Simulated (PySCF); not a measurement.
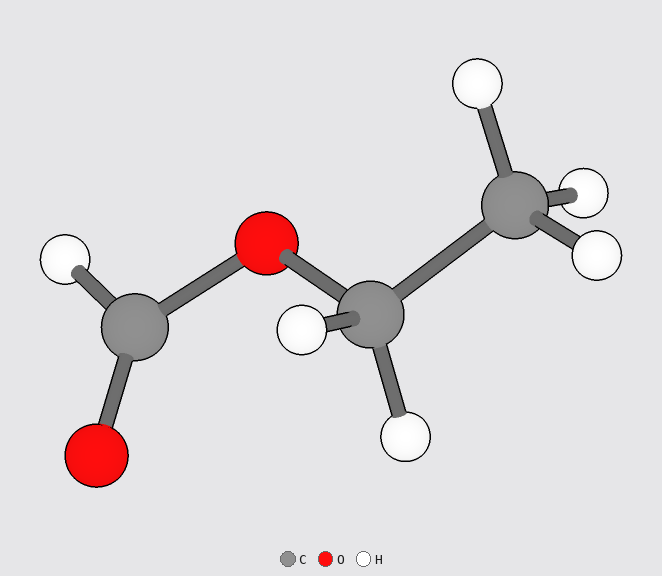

Figure drawn from computed geometries.

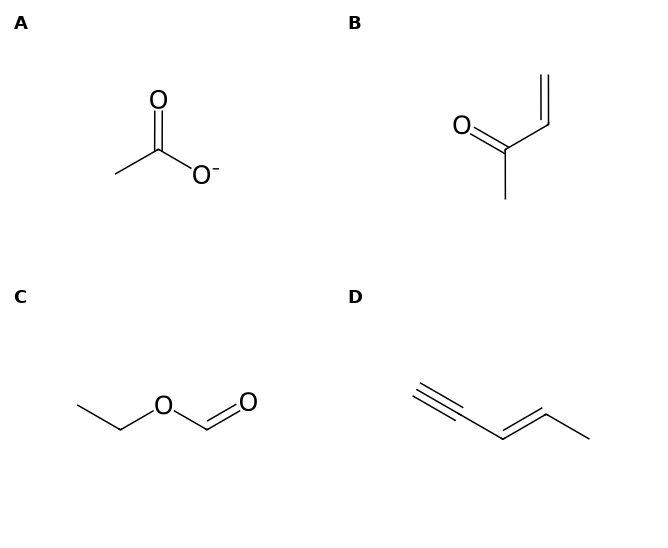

Which structural formula matches the 3D model?

C, `CCOC=O`.

Timing: 4 timed runs behind this (inputs of 7 to 11 atoms) needed 12 to 24 s of wall time each, on one thread of Arm Neoverse V1 or Arm Neoverse V2. The hosts were shared with other jobs.
